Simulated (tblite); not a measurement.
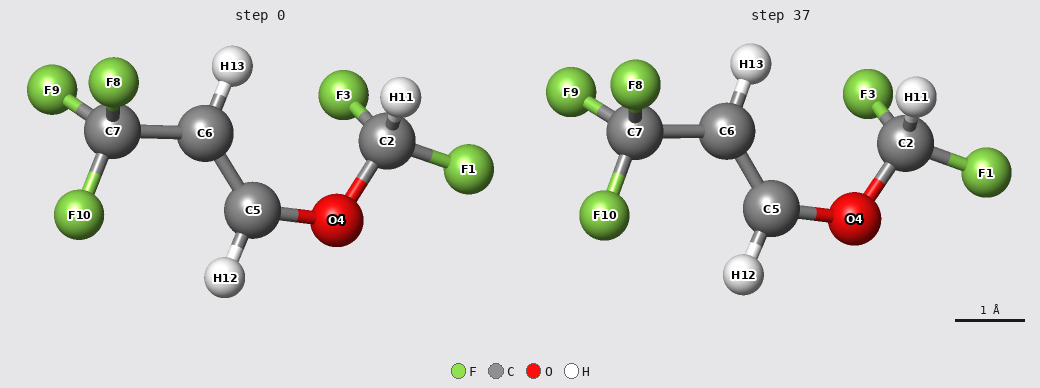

The structure of C4H3F5O before (left) and after (right) a relaxation, at one scale.

A ball-and-stick model, seen at a tilt.

Level of theory: GFN2-xTB geometry optimisation, gas phase (tblite 0.8.0). 

Summarise the run.

Answer. Over 37 geometry steps the energy falls by 12.3 kJ/mol. F1 moves most after the best rigid fit: 0.12 Å. By element the largest moves are F 0.12 Å, H 0.08 Å, C 0.06 Å, O 0.05 Å. Near-neighbour distances that change, for instance: C2–O4 1.417 → 1.366 Å, F1–C2 1.370 → 1.333 Å, C7–F10 1.359 → 1.339 Å, C5–C6 1.345 → 1.327 Å. Bond angles that change, for instance: F3–C2–H11 111.5° → 107.7°, C5–C6–C7 124.7° → 121.1°, C5–C6–H13 122.0° → 125.1°. Cost: 0.34 s on 1 thread of Arm Neoverse N1 (shared host).
